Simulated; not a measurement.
# BH4ClO: molecular dynamics (part 1 of 3)

- system: BH4ClO
- method: RKS B3LYP-D4/def2-SVP

It belongs to a series of runs on one base structure; here: dynamics from the highest image of the converged band. Figures and captions count atoms from 1; the log counts them from 0 in places.

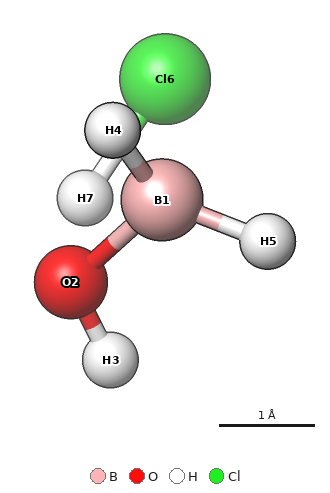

Fig. 1: The structure as given in the input (ball-and-stick view, seen at an oblique angle; atoms are numbered from 1 in the order of the input). Bond lengths as drawn: B–H 1.20 Å, B–O 1.49 Å, Cl–H 1.52 Å and H–O 0.97 Å.

### Input
```yaml
crystal:
  periodic: [false, false, false]
  atoms:
    - { symbol: B, position_ang: [0.036647, 0.058705, 0.150717] }
    - { symbol: O, position_ang: [-0.059077, -0.058528, 1.631737] }
    - { symbol: H, position_ang: [-0.951037, -0.304033, 1.918981] }
    - { symbol: H, position_ang: [1.137422, -0.128719, -0.279286] }
    - { symbol: H, position_ang: [-0.969263, -0.18384, -0.459944] }
    - { symbol: Cl, position_ang: [0.041839, 2.285722, 0.489472] }
    - { symbol: H, position_ang: [0.003668, 1.215392, 1.572822] }
basis:
  gaussian: { orbitals: def2-SVP }
hamiltonian:
  xc: b3lyp
  dispersion: d4
md:
  timestep: 0.5
  n_steps: 200
  ensemble: nve
  temperature: 300.0
  initial_velocities: maxwell_boltzmann
  seed: 10633
```

Machine: 1 thread of Intel Xeon (Sapphire Rapids), 16 GiB of memory available, shared host.

Launch command:
```bash
dft run input.yaml --threads 1 --pin off --max-ram 2048MiB --backend cpu --events-out ev --progress --plain --runs-dir out
```

### Output
```
Engine: dft, x86_64-unknown-linux-gnu
Functional definition: B3LYP
  parameter a0 = 0.2
  parameter ax = 0.72
  parameter ac = 0.81
  exchange = (1 - a0 - ax)*slater_x + ax*b88_x + a0*exact_x
  correlation = (1 - ac)*vwn_rpa_c + ac*lyp_c
698 factors; integrals over basis functions are off by at most 3.7e-4 eV
mean field evaluation 1: about -15302.8933 eV, gradient 4.0e1 eV
mean field evaluation 2: about -15298.6434 eV, gradient 6.3e1 eV
mean field evaluation 4: about -15305.8634 eV, gradient 1.3e0 eV
mean field evaluation 8: about -15305.8870 eV, gradient 2.5e-2 eV
mean field -15305.88702626 eV, -562.4809735123 hartree, gradient 2.6e-5 eV, S^2 0.000000; 0 other end points of the search recorded, 0 dependent functions left out
the calculation of the forces begins
reference -15305.88722362 eV, -562.4809807649 hartree; 17, 17 occupied and 49, 49 virtual orbitals, 698 factors
md step     0: t =     0.00 fs  T =   300.0 K  F+E_penalty+E_count = -15306.04255876 eV  E_kin = 0.193890 eV  conserved = -15305.84866876 eV  (24 SCF iters)
these checks for a lower state are left out or cut short: starts, cluster_reference, orbital_swaps, neighbouring_geometries, increment
698 factors; integrals over basis functions are off by at most 3.8e-4 eV
mean field evaluation 16: about -15305.8631 eV, gradient 8.0e-1 eV
mean field -15305.88391454 eV, -562.4808591585 hartree, gradient 1.7e-5 eV, S^2 0.000000; 0 other end points of the search recorded, 0 dependent functions left out
the calculation of the forces begins
reference -15305.88411227 eV, -562.4808664252 hartree; 17, 17 occupied and 49, 49 virtual orbitals, 698 factors
md step     1: t =     0.50 fs  T =   295.2 K  F+E_penalty+E_count = -15306.03937361 eV  E_kin = 0.190764 eV  conserved = -15305.84860943 eV  (30 SCF iters, 3 dispersion substeps)
[... from here on the SCF iterations and repeated set-up lines of each step are left out, up to the last step ...]
md step     2: t =     1.00 fs  T =   280.4 K  F+E_penalty+E_count = -15306.02971346 eV  E_kin = 0.181251 eV  conserved = -15305.84846240 eV  (30 SCF iters, 3 dispersion substeps)
md step     3: t =     1.50 fs  T =   259.3 K  F+E_penalty+E_count = -15306.01586755 eV  E_kin = 0.167585 eV  conserved = -15305.84828283 eV  (29 SCF iters, 3 dispersion substeps)
md step     4: t =     2.00 fs  T =   236.0 K  F+E_penalty+E_count = -15306.00066211 eV  E_kin = 0.152537 eV  conserved = -15305.84812482 eV  (30 SCF iters, 3 dispersion substeps)
md step     5: t =     2.50 fs  T =   214.4 K  F+E_penalty+E_count = -15305.98660310 eV  E_kin = 0.138577 eV  conserved = -15305.84802585 eV  (24 SCF iters, 3 dispersion substeps)
md step     6: t =     3.00 fs  T =   196.9 K  F+E_penalty+E_count = -15305.97527254 eV  E_kin = 0.127272 eV  conserved = -15305.84800033 eV  (24 SCF iters, 3 dispersion substeps)
md step     7: t =     3.50 fs  T =   184.2 K  F+E_penalty+E_count = -15305.96709888 eV  E_kin = 0.119061 eV  conserved = -15305.84803753 eV  (24 SCF iters, 3 dispersion substeps)
md step     8: t =     4.00 fs  T =   175.5 K  F+E_penalty+E_count = -15305.96152871 eV  E_kin = 0.113423 eV  conserved = -15305.84810567 eV  (30 SCF iters, 3 dispersion substeps)
md step     9: t =     4.50 fs  T =   169.2 K  F+E_penalty+E_count = -15305.95753075 eV  E_kin = 0.109368 eV  conserved = -15305.84816265 eV  (30 SCF iters, 3 dispersion substeps)
md step    10: t =     5.00 fs  T =   164.1 K  F+E_penalty+E_count = -15305.95424961 eV  E_kin = 0.106074 eV  conserved = -15305.84817538 eV  (30 SCF iters, 3 dispersion substeps)
md step    11: t =     5.50 fs  T =   159.9 K  F+E_penalty+E_count = -15305.95150975 eV  E_kin = 0.103370 eV  conserved = -15305.84813943 eV  (30 SCF iters, 3 dispersion substeps)
md step    12: t =     6.00 fs  T =   157.5 K  F+E_penalty+E_count = -15305.94987024 eV  E_kin = 0.101784 eV  conserved = -15305.84808585 eV  (30 SCF iters, 3 dispersion substeps)
md step    13: t =     6.50 fs  T =   158.0 K  F+E_penalty+E_count = -15305.95014921 eV  E_kin = 0.102088 eV  conserved = -15305.84806134 eV  (30 SCF iters, 3 dispersion substeps)
md step    14: t =     7.00 fs  T =   161.9 K  F+E_penalty+E_count = -15305.95273083 eV  E_kin = 0.104642 eV  conserved = -15305.84808893 eV  (30 SCF iters, 3 dispersion substeps)
md step    15: t =     7.50 fs  T =   168.8 K  F+E_penalty+E_count = -15305.95722034 eV  E_kin = 0.109074 eV  conserved = -15305.84814603 eV  (30 SCF iters, 3 dispersion substeps)
md step    16: t =     8.00 fs  T =   177.3 K  F+E_penalty+E_count = -15305.96278550 eV  E_kin = 0.114607 eV  conserved = -15305.84817821 eV  (25 SCF iters, 3 dispersion substeps)
md step    17: t =     8.50 fs  T =   187.0 K  F+E_penalty+E_count = -15305.96896918 eV  E_kin = 0.120828 eV  conserved = -15305.84814149 eV  (29 SCF iters, 3 dispersion substeps)
md step    18: t =     9.00 fs  T =   198.5 K  F+E_penalty+E_count = -15305.97635586 eV  E_kin = 0.128321 eV  conserved = -15305.84803495 eV  (29 SCF iters, 3 dispersion substeps)
md step    19: t =     9.50 fs  T =   214.6 K  F+E_penalty+E_count = -15305.98659998 eV  E_kin = 0.138698 eV  conserved = -15305.84790212 eV  (29 SCF iters, 3 dispersion substeps)
md step    20: t =    10.00 fs  T =   238.2 K  F+E_penalty+E_count = -15306.00178148 eV  E_kin = 0.153975 eV  conserved = -15305.84780660 eV  (29 SCF iters, 3 dispersion substeps)
md step    21: t =    10.50 fs  T =   271.8 K  F+E_penalty+E_count = -15306.02344032 eV  E_kin = 0.175637 eV  conserved = -15305.84780356 eV  (29 SCF iters, 3 dispersion substeps)
md step    22: t =    11.00 fs  T =   315.3 K  F+E_penalty+E_count = -15306.05172947 eV  E_kin = 0.203809 eV  conserved = -15305.84792035 eV  (29 SCF iters, 3 dispersion substeps)
md step    23: t =    11.50 fs  T =   366.5 K  F+E_penalty+E_count = -15306.08499133 eV  E_kin = 0.236841 eV  conserved = -15305.84815053 eV  (29 SCF iters, 3 dispersion substeps)
md step    24: t =    12.00 fs  T =   420.0 K  F+E_penalty+E_count = -15306.11986904 eV  E_kin = 0.271415 eV  conserved = -15305.84845444 eV  (28 SCF iters, 3 dispersion substeps)
md step    25: t =    12.50 fs  T =   469.1 K  F+E_penalty+E_count = -15306.15194596 eV  E_kin = 0.303184 eV  conserved = -15305.84876160 eV  (29 SCF iters, 3 dispersion substeps)
md step    26: t =    13.00 fs  T =   507.3 K  F+E_penalty+E_count = -15306.17685923 eV  E_kin = 0.327883 eV  conserved = -15305.84897651 eV  (29 SCF iters, 3 dispersion substeps)
md step    27: t =    13.50 fs  T =   530.3 K  F+E_penalty+E_count = -15306.19175842 eV  E_kin = 0.342758 eV  conserved = -15305.84900012 eV  (29 SCF iters, 3 dispersion substeps)
md step    28: t =    14.00 fs  T =   538.4 K  F+E_penalty+E_count = -15306.19674882 eV  E_kin = 0.347972 eV  conserved = -15305.84877725 eV  (29 SCF iters, 3 dispersion substeps)
md step    29: t =    14.50 fs  T =   537.3 K  F+E_penalty+E_count = -15306.19559471 eV  E_kin = 0.347235 eV  conserved = -15305.84836000 eV  (29 SCF iters, 3 dispersion substeps)
md step    30: t =    15.00 fs  T =   536.7 K  F+E_penalty+E_count = -15306.19480646 eV  E_kin = 0.346876 eV  conserved = -15305.84793021 eV  (29 SCF iters, 3 dispersion substeps)
md step    31: t =    15.50 fs  T =   546.4 K  F+E_penalty+E_count = -15306.20088168 eV  E_kin = 0.353160 eV  conserved = -15305.84772169 eV  (28 SCF iters, 3 dispersion substeps)
md step    32: t =    16.00 fs  T =   571.0 K  F+E_penalty+E_count = -15306.21691470 eV  E_kin = 0.369054 eV  conserved = -15305.84786032 eV  (29 SCF iters, 3 dispersion substeps)
md step    33: t =    16.50 fs  T =   607.4 K  F+E_penalty+E_count = -15306.24084281 eV  E_kin = 0.392582 eV  conserved = -15305.84826053 eV  (29 SCF iters, 3 dispersion substeps)
md step    34: t =    17.00 fs  T =   646.8 K  F+E_penalty+E_count = -15306.26674032 eV  E_kin = 0.418050 eV  conserved = -15305.84868992 eV  (25 SCF iters, 3 dispersion substeps)
md step    35: t =    17.50 fs  T =   679.7 K  F+E_penalty+E_count = -15306.28824470 eV  E_kin = 0.439309 eV  conserved = -15305.84893574 eV  (29 SCF iters, 3 dispersion substeps)
md step    36: t =    18.00 fs  T =   700.6 K  F+E_penalty+E_count = -15306.30173833 eV  E_kin = 0.452818 eV  conserved = -15305.84892037 eV  (29 SCF iters, 3 dispersion substeps)
md step    37: t =    18.50 fs  T =   710.0 K  F+E_penalty+E_count = -15306.30757368 eV  E_kin = 0.458874 eV  conserved = -15305.84869953 eV  (28 SCF iters, 3 dispersion substeps)
md step    38: t =    19.00 fs  T =   713.1 K  F+E_penalty+E_count = -15306.30929231 eV  E_kin = 0.460901 eV  conserved = -15305.84839145 eV  (29 SCF iters, 3 dispersion substeps)
md step    39: t =    19.50 fs  T =   717.5 K  F+E_penalty+E_count = -15306.31182278 eV  E_kin = 0.463710 eV  conserved = -15305.84811256 eV  (29 SCF iters, 3 dispersion substeps)
md step    40: t =    20.00 fs  T =   729.8 K  F+E_penalty+E_count = -15306.31963949 eV  E_kin = 0.471693 eV  conserved = -15305.84794683 eV  (29 SCF iters, 3 dispersion substeps)
md step    41: t =    20.50 fs  T =   754.2 K  F+E_penalty+E_count = -15306.33540005 eV  E_kin = 0.487459 eV  conserved = -15305.84794057 eV  (29 SCF iters, 3 dispersion substeps)
md step    42: t =    21.00 fs  T =   790.8 K  F+E_penalty+E_count = -15306.35918807 eV  E_kin = 0.511083 eV  conserved = -15305.84810552 eV  (29 SCF iters, 3 dispersion substeps)
md step    43: t =    21.50 fs  T =   835.4 K  F+E_penalty+E_count = -15306.38834951 eV  E_kin = 0.539933 eV  conserved = -15305.84841620 eV  (29 SCF iters, 3 dispersion substeps)
md step    44: t =    22.00 fs  T =   880.7 K  F+E_penalty+E_count = -15306.41796837 eV  E_kin = 0.569169 eV  conserved = -15305.84879913 eV  (29 SCF iters, 3 dispersion substeps)
md step    45: t =    22.50 fs  T =   917.5 K  F+E_penalty+E_count = -15306.44212619 eV  E_kin = 0.593003 eV  conserved = -15305.84912293 eV  (29 SCF iters, 3 dispersion substeps)
md step    46: t =    23.00 fs  T =   938.9 K  F+E_penalty+E_count = -15306.45603153 eV  E_kin = 0.606816 eV  conserved = -15305.84921551 eV  (29 SCF iters, 3 dispersion substeps)
md step    47: t =    23.50 fs  T =   943.4 K  F+E_penalty+E_count = -15306.45864752 eV  E_kin = 0.609701 eV  conserved = -15305.84894653 eV  (29 SCF iters, 3 dispersion substeps)
md step    48: t =    24.00 fs  T =   937.8 K  F+E_penalty+E_count = -15306.45449884 eV  E_kin = 0.606129 eV  conserved = -15305.84836967 eV  (29 SCF iters, 3 dispersion substeps)
md step    49: t =    24.50 fs  T =   935.8 K  F+E_penalty+E_count = -15306.45258883 eV  E_kin = 0.604782 eV  conserved = -15305.84780674 eV  (29 SCF iters, 3 dispersion substeps)
md step    50: t =    25.00 fs  T =   949.7 K  F+E_penalty+E_count = -15306.46145153 eV  E_kin = 0.613773 eV  conserved = -15305.84767887 eV  (29 SCF iters, 3 dispersion substeps)
md step    51: t =    25.50 fs  T =   982.3 K  F+E_penalty+E_count = -15306.48299322 eV  E_kin = 0.634862 eV  conserved = -15305.84813115 eV  (29 SCF iters, 3 dispersion substeps)
md step    52: t =    26.00 fs  T =  1023.6 K  F+E_penalty+E_count = -15306.51043737 eV  E_kin = 0.661574 eV  conserved = -15305.84886325 eV  (25 SCF iters, 3 dispersion substeps)
md step    53: t =    26.50 fs  T =  1057.2 K  F+E_penalty+E_count = -15306.53269477 eV  E_kin = 0.683294 eV  conserved = -15305.84940125 eV  (29 SCF iters, 3 dispersion substeps)
md step    54: t =    27.00 fs  T =  1070.5 K  F+E_penalty+E_count = -15306.54137297 eV  E_kin = 0.691892 eV  conserved = -15305.84948103 eV  (28 SCF iters, 3 dispersion substeps)
md step    55: t =    27.50 fs  T =  1061.1 K  F+E_penalty+E_count = -15306.53492269 eV  E_kin = 0.685769 eV  conserved = -15305.84915397 eV  (29 SCF iters, 3 dispersion substeps)
md step    56: t =    28.00 fs  T =  1035.9 K  F+E_penalty+E_count = -15306.51813365 eV  E_kin = 0.669492 eV  conserved = -15305.84864195 eV  (29 SCF iters, 3 dispersion substeps)
md step    57: t =    28.50 fs  T =  1006.8 K  F+E_penalty+E_count = -15306.49887743 eV  E_kin = 0.650707 eV  conserved = -15305.84817006 eV  (29 SCF iters, 3 dispersion substeps)
md step    58: t =    29.00 fs  T =   985.2 K  F+E_penalty+E_count = -15306.48459129 eV  E_kin = 0.636703 eV  conserved = -15305.84788868 eV  (29 SCF iters, 3 dispersion substeps)
md step    59: t =    29.50 fs  T =   977.8 K  F+E_penalty+E_count = -15306.47981058 eV  E_kin = 0.631943 eV  conserved = -15305.84786739 eV  (29 SCF iters, 3 dispersion substeps)
md step    60: t =    30.00 fs  T =   985.4 K  F+E_penalty+E_count = -15306.48497094 eV  E_kin = 0.636859 eV  conserved = -15305.84811181 eV  (29 SCF iters, 3 dispersion substeps)
md step    61: t =    30.50 fs  T =  1002.2 K  F+E_penalty+E_count = -15306.49629967 eV  E_kin = 0.647729 eV  conserved = -15305.84857070 eV  (29 SCF iters, 3 dispersion substeps)
md step    62: t =    31.00 fs  T =  1017.4 K  F+E_penalty+E_count = -15306.50669239 eV  E_kin = 0.657563 eV  conserved = -15305.84912933 eV  (28 SCF iters, 3 dispersion substeps)
md step    63: t =    31.50 fs  T =  1018.2 K  F+E_penalty+E_count = -15306.50764738 eV  E_kin = 0.658047 eV  conserved = -15305.84960017 eV  (29 SCF iters, 3 dispersion substeps)
md step    64: t =    32.00 fs  T =   994.2 K  F+E_penalty+E_count = -15306.49229200 eV  E_kin = 0.642540 eV  conserved = -15305.84975192 eV  (29 SCF iters, 3 dispersion substeps)
md step    65: t =    32.50 fs  T =   943.1 K  F+E_penalty+E_count = -15306.45891682 eV  E_kin = 0.609494 eV  conserved = -15305.84942266 eV  (29 SCF iters, 3 dispersion substeps)
md step    66: t =    33.00 fs  T =   873.4 K  F+E_penalty+E_count = -15306.41320608 eV  E_kin = 0.564505 eV  conserved = -15305.84870106 eV  (28 SCF iters, 3 dispersion substeps)
md step    67: t =    33.50 fs  T =   802.4 K  F+E_penalty+E_count = -15306.36657286 eV  E_kin = 0.518576 eV  conserved = -15305.84799729 eV  (28 SCF iters, 3 dispersion substeps)
md step    68: t =    34.00 fs  T =   745.9 K  F+E_penalty+E_count = -15306.32987789 eV  E_kin = 0.482091 eV  conserved = -15305.84778686 eV  (28 SCF iters, 3 dispersion substeps)
md step    69: t =    34.50 fs  T =   709.1 K  F+E_penalty+E_count = -15306.30645247 eV  E_kin = 0.458279 eV  conserved = -15305.84817309 eV  (28 SCF iters, 3 dispersion substeps)
md step    70: t =    35.00 fs  T =   683.6 K  F+E_penalty+E_count = -15306.29059069 eV  E_kin = 0.441805 eV  conserved = -15305.84878534 eV  (24 SCF iters, 3 dispersion substeps)
md step    71: t =    35.50 fs  T =   655.7 K  F+E_penalty+E_count = -15306.27292005 eV  E_kin = 0.423769 eV  conserved = -15305.84915145 eV  (28 SCF iters, 3 dispersion substeps)
md step    72: t =    36.00 fs  T =   616.4 K  F+E_penalty+E_count = -15306.24745704 eV  E_kin = 0.398381 eV  conserved = -15305.84907619 eV  (28 SCF iters, 3 dispersion substeps)
md step    73: t =    36.50 fs  T =   566.5 K  F+E_penalty+E_count = -15306.21483010 eV  E_kin = 0.366158 eV  conserved = -15305.84867169 eV  (27 SCF iters, 3 dispersion substeps)
md step    74: t =    37.00 fs  T =   514.8 K  F+E_penalty+E_count = -15306.18088753 eV  E_kin = 0.332716 eV  conserved = -15305.84817198 eV  (28 SCF iters, 3 dispersion substeps)
md step    75: t =    37.50 fs  T =   472.6 K  F+E_penalty+E_count = -15306.15322200 eV  E_kin = 0.305447 eV  conserved = -15305.84777505 eV  (28 SCF iters, 3 dispersion substeps)
md step    76: t =    38.00 fs  T =   449.4 K  F+E_penalty+E_count = -15306.13803262 eV  E_kin = 0.290443 eV  conserved = -15305.84758944 eV  (29 SCF iters, 3 dispersion substeps)
md step    77: t =    38.50 fs  T =   449.7 K  F+E_penalty+E_count = -15306.13828428 eV  E_kin = 0.290637 eV  conserved = -15305.84764701 eV  (29 SCF iters, 3 dispersion substeps)
md step    78: t =    39.00 fs  T =   472.2 K  F+E_penalty+E_count = -15306.15310019 eV  E_kin = 0.305173 eV  conserved = -15305.84792721 eV  (29 SCF iters, 3 dispersion substeps)
md step    79: t =    39.50 fs  T =   510.1 K  F+E_penalty+E_count = -15306.17807193 eV  E_kin = 0.329706 eV  conserved = -15305.84836628 eV  (28 SCF iters, 3 dispersion substeps)
md step    80: t =    40.00 fs  T =   553.1 K  F+E_penalty+E_count = -15306.20634329 eV  E_kin = 0.357494 eV  conserved = -15305.84884928 eV  (28 SCF iters, 3 dispersion substeps)
md step    81: t =    40.50 fs  T =   590.0 K  F+E_penalty+E_count = -15306.23054030 eV  E_kin = 0.381338 eV  conserved = -15305.84920249 eV  (28 SCF iters, 3 dispersion substeps)
md step    82: t =    41.00 fs  T =   613.2 K  F+E_penalty+E_count = -15306.24555405 eV  E_kin = 0.396326 eV  conserved = -15305.84922792 eV  (28 SCF iters, 3 dispersion substeps)
md step    83: t =    41.50 fs  T =   623.1 K  F+E_penalty+E_count = -15306.25152025 eV  E_kin = 0.402701 eV  conserved = -15305.84881950 eV  (28 SCF iters, 3 dispersion substeps)
md step    84: t =    42.00 fs  T =   629.8 K  F+E_penalty+E_count = -15306.25516540 eV  E_kin = 0.407037 eV  conserved = -15305.84812875 eV  (28 SCF iters, 3 dispersion substeps)
md step    85: t =    42.50 fs  T =   649.2 K  F+E_penalty+E_count = -15306.26720210 eV  E_kin = 0.419609 eV  conserved = -15305.84759260 eV  (28 SCF iters, 3 dispersion substeps)
md step    86: t =    43.00 fs  T =   693.3 K  F+E_penalty+E_count = -15306.29570383 eV  E_kin = 0.448066 eV  conserved = -15305.84763821 eV  (28 SCF iters, 3 dispersion substeps)
md step    87: t =    43.50 fs  T =   760.6 K  F+E_penalty+E_count = -15306.33987792 eV  E_kin = 0.491601 eV  conserved = -15305.84827684 eV  (28 SCF iters, 3 dispersion substeps)
md step    88: t =    44.00 fs  T =   836.8 K  F+E_penalty+E_count = -15306.38992919 eV  E_kin = 0.540851 eV  conserved = -15305.84907852 eV  (25 SCF iters, 3 dispersion substeps)
md step    89: t =    44.50 fs  T =   903.2 K  F+E_penalty+E_count = -15306.43333758 eV  E_kin = 0.583763 eV  conserved = -15305.84957446 eV  (29 SCF iters, 3 dispersion substeps)
md step    90: t =    45.00 fs  T =   947.5 K  F+E_penalty+E_count = -15306.46193014 eV  E_kin = 0.612337 eV  conserved = -15305.84959265 eV  (29 SCF iters, 3 dispersion substeps)
md step    91: t =    45.50 fs  T =   967.8 K  F+E_penalty+E_count = -15306.47476858 eV  E_kin = 0.625516 eV  conserved = -15305.84925278 eV  (29 SCF iters, 3 dispersion substeps)
md step    92: t =    46.00 fs  T =   971.4 K  F+E_penalty+E_count = -15306.47661816 eV  E_kin = 0.627838 eV  conserved = -15305.84877993 eV  (29 SCF iters, 3 dispersion substeps)
md step    93: t =    46.50 fs  T =   968.9 K  F+E_penalty+E_count = -15306.47457460 eV  E_kin = 0.626211 eV  conserved = -15305.84836396 eV  (29 SCF iters, 3 dispersion substeps)
md step    94: t =    47.00 fs  T =   970.0 K  F+E_penalty+E_count = -15306.47502909 eV  E_kin = 0.626910 eV  conserved = -15305.84811880 eV  (29 SCF iters, 3 dispersion substeps)
md step    95: t =    47.50 fs  T =   980.4 K  F+E_penalty+E_count = -15306.48174758 eV  E_kin = 0.633653 eV  conserved = -15305.84809501 eV  (30 SCF iters, 3 dispersion substeps)
md step    96: t =    48.00 fs  T =  1000.6 K  F+E_penalty+E_count = -15306.49498822 eV  E_kin = 0.646692 eV  conserved = -15305.84829633 eV  (30 SCF iters, 3 dispersion substeps)
md step    97: t =    48.50 fs  T =  1025.5 K  F+E_penalty+E_count = -15306.51145446 eV  E_kin = 0.662777 eV  conserved = -15305.84867792 eV  (30 SCF iters, 3 dispersion substeps)
md step    98: t =    49.00 fs  T =  1045.9 K  F+E_penalty+E_count = -15306.52511570 eV  E_kin = 0.675990 eV  conserved = -15305.84912523 eV  (29 SCF iters, 3 dispersion substeps)
md step    99: t =    49.50 fs  T =  1051.7 K  F+E_penalty+E_count = -15306.52914709 eV  E_kin = 0.679704 eV  conserved = -15305.84944335 eV  (28 SCF iters, 3 dispersion substeps)
md step   100: t =    50.00 fs  T =  1036.1 K  F+E_penalty+E_count = -15306.51902347 eV  E_kin = 0.669613 eV  conserved = -15305.84940998 eV  (28 SCF iters, 3 dispersion substeps)
md step   101: t =    50.50 fs  T =  1000.9 K  F+E_penalty+E_count = -15306.49580907 eV  E_kin = 0.646876 eV  conserved = -15305.84893295 eV  (27 SCF iters, 3 dispersion substeps)
```

Time and hardware: the B3LYP-D4/def2-SVP dynamics run behind this (7 atoms in its input) needed 4.7 min of wall time on one thread of Intel Xeon Platinum 8488C (Sapphire Rapids). The machine was shared, and the program was a development build.
